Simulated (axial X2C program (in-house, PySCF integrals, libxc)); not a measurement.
## ScN⁻: relativistic diatomic calculation

System: ScN⁻, single determinant with Ω = 1/2.
Method: PBE0, two-component X2C with atomic mean-field Coulomb and Gaunt terms, Sc dyall-acv3z, N dyall-av3z (cores contracted) (axial X2C program (in-house, PySCF integrals, libxc)).

**Input file**
```
{"zs": [21, 7], "q": -1, "bas": ["dyall-acv3z", "dyall-av3z"], "levels": ["PBE0", "HF", "BHandHLYP"], "cc": true, "r0": 1.76, "thr": -1.0, "nmax": 90, "npts": 10, "nst": 2, "ntry": 6}
```

The line is the task of a batch: nuclear charges, charge, bases, the levels to run, a first guess of the distance and further settings. This report covers PBE0 with spin-orbit coupling. The log is that of the reference distance 1.683 Å, started from orbitals converged before.

Hardware: 1 thread of Arm Neoverse V2, 24 GiB of memory available, shared host.

The run was one of a batch that the task file lists, launched with:
```bash
python <driver script> task.json out
```

**Output**
```
two-component X2C + atomic mean field  PBE0
basis functions 197  fitting functions 1028  grid points 5074
iter        total energy     max residual
   1       -818.610183536     1.35e-05
   2       -818.610183521     3.99e-05
   3       -818.610183554     6.80e-06
   4       -818.610183561     6.90e-06
   5       -818.610183574     5.71e-06
   6       -818.610183581     2.34e-06
   7       -818.610183584     1.03e-06
   8       -818.610183584     3.66e-07
converged
one-electron -1219.25873464  Coulomb 400.70276884  exact exchange -11.25461651  xc functional -34.85448133  nuclear repulsion 46.22046940  atomic mean-field constant -0.16558935
```

**The points of the curve**

```
R (Å)  E (hartree)  dipole (D; origin at the first atom, positive when the second is positive)  highest filled (eV)  lowest empty (eV)
1.464  −818.571419                                                                       −0.88                 0.41               1.53
1.532  −818.593597                                                                       −2.23                 0.33               1.55
1.582  −818.603497                                                                       −3.07                 0.28               1.57
1.633  −818.608727                                                                       −3.74                 0.22               1.58
1.683  −818.610184                                                                       −4.18                 0.16               1.60
1.742  −818.608279                                                                       −4.11                 0.09               1.62
1.801  −818.603861                                                                       −3.37                 0.05               1.65
1.877  −818.595607                                                                       −2.93                −0.01               1.68
1.969  −818.582275                                                                       −3.11                −0.09               1.70
2.104  −818.559442                                                                       −3.60                −0.15               1.71
```

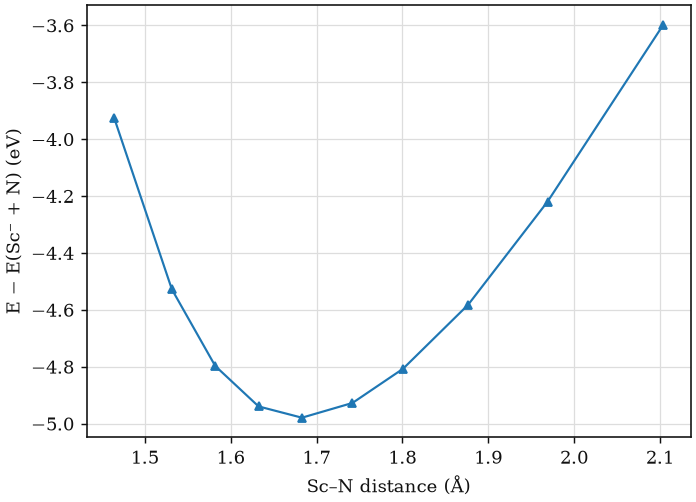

*Energy at 10 bond lengths, for one set of occupations held fixed; the line joins the points.*

A polynomial of degree 6 through 9 points gives rₑ = 1.681 Å, ωₑ = 885.5 cm⁻¹, ωₑxₑ = 10 cm⁻¹ and Bₑ = 0.5589 cm⁻¹. The minimum lies 4.98 eV below Sc⁻ + N, each computed as one determinant at the same level.

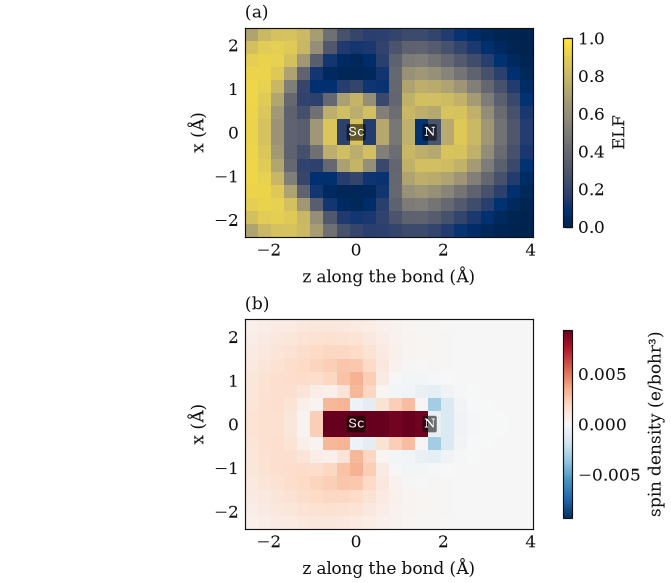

*(a) electron localisation function; (b) spin density, in a plane that holds the axis, at 1.68 Å, on points 0.3 Å apart (one half computed, the other mirrored); the structure near the nuclei is finer than these points.*

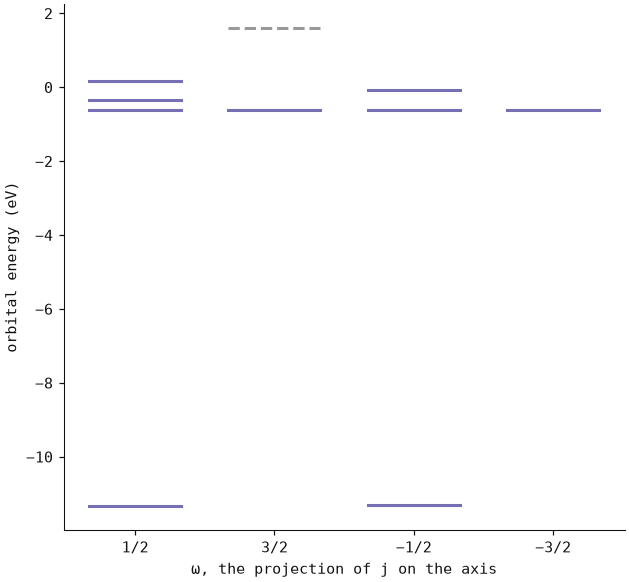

*Orbital energies near the frontier at 1.68 Å, filled (solid) and empty (dashed).*

The highest filled spinor (1/2; 60 % Sc s, 12 % Sc p) lies at 0.16 eV, the lowest empty one (3/2; 97 % Sc p, 3 % Sc d) at 1.60 eV. A filled level above zero is held only by the finite basis .

**Results in brief**

```tsv
quantity	value
outcome	converged; a filled level lies above zero
bond length rₑ	1.681 Å
ωₑ	885.5 cm⁻¹
energy at the minimum	−818.61017 hartree
depth below the fragments	4.98 eV
wall time	8.1 s
peak memory	0.6 GiB
```

**Notes**

The highest filled level (PBE0, up to 0.41 eV) lies above zero. That is common for anions, where the functional's self-interaction leaves the outer electrons unbound; only the finite basis holds them, so such levels depend on it.
